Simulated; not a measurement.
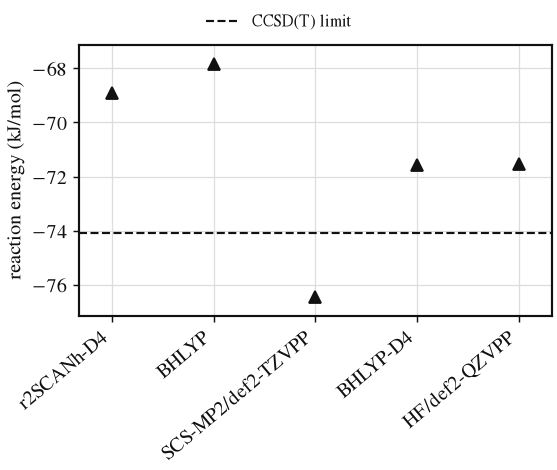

Electronic reaction energy of CH₇GaGe ([GaH2][CH2][GeH3]) + CH₄FIOSi (FC(I)O[SiH3]) → GeSiH₆O ([SiH3][O][GeH3]) + C₂H₅FGaI (FC(I)[CH2][GaH2]) (SMILES in brackets) at several levels (functionals in def2-TZVPP unless a basis is named), isolated molecules at PBE0-D4 triple-zeta geometries, minima by their frequencies, no zero-point or thermal terms. The line is frozen-core CCSD(T) at the basis limit (MP2 extrapolated from triple and quadruple zeta, plus CCSD(T) less MP2 in a smaller set). No dispersion term is added to BHLYP. The distance of SCS-MP2/def2-TZVPP to the limit includes basis error. Core potentials past Kr.

**What do zero-point energy and temperature add?**

Zero-point change 1.8 kJ/mol; at 298.15 K and 1 bar the CCSD(T) limit plus thermal terms gives an enthalpy of reaction of −72.6 and a free energy of −72.1 kJ/mol (harmonic PBE0-D4 modes, ideal gas).

**Give the values.**

| level | kJ/mol | less CCSD(T) limit |
| --- | --- | --- |
| r2SCANh-D4 | −68.9 | 5.2 |
| BHLYP | −67.8 | 6.2 |
| SCS-MP2/def2-TZVPP | −76.5 | −2.4 |
| BHLYP-D4 | −71.6 | 2.5 |
| HF/def2-QZVPP | −71.5 | 2.5 |
| CCSD(T) limit | −74.1 | 0.0 |

Caveats: no scalar relativity up to krypton; outer-core shells are correlated without core-valence functions, which makes the correlated values less sure; spin-orbit coupling is left out, and with I it can shift these values; one conformer of each flexible molecule.
